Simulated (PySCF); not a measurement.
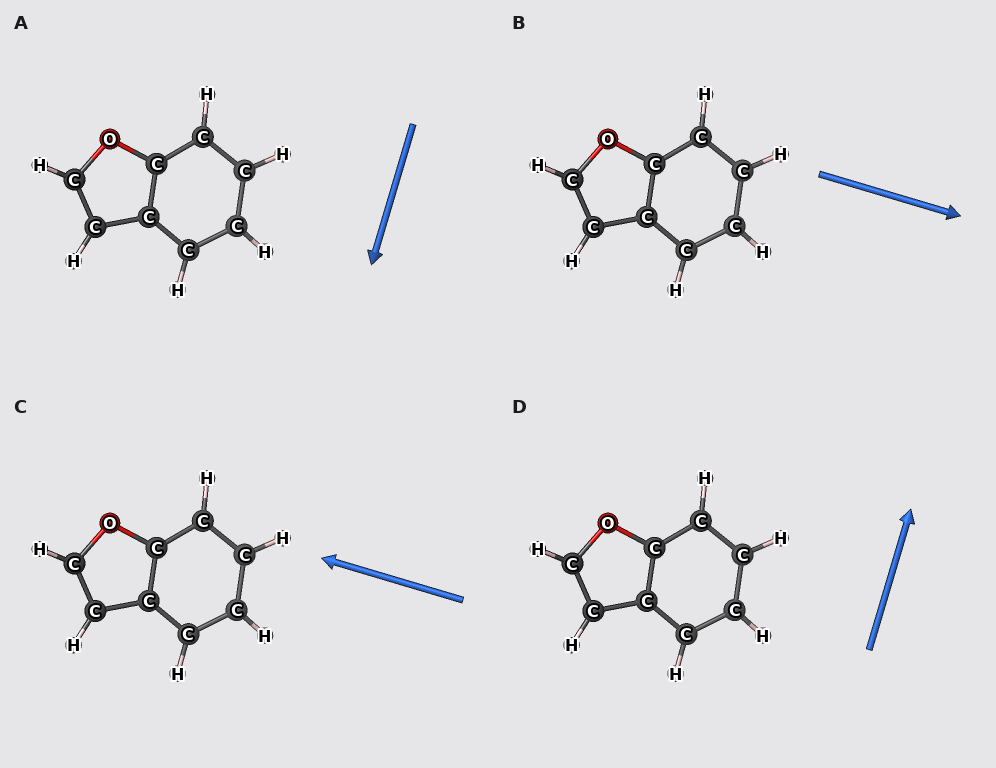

The same molecule four times, each with an arrow. Geometry: a frame of a GFN2-xTB molecular-dynamics simulation, not a minimum. Level of theory: PBE0/pcSseg-1, gas phase (PySCF 2.14.0).

Which arrow points along the dipole moment, from the negative to the positive end?

A. The dipole moment is 0.84 D.

Timing: the PBE0/pcSseg-1 NMR shielding run behind this (15 atoms in its input) took 29 s of wall time on one thread (processor not recorded).
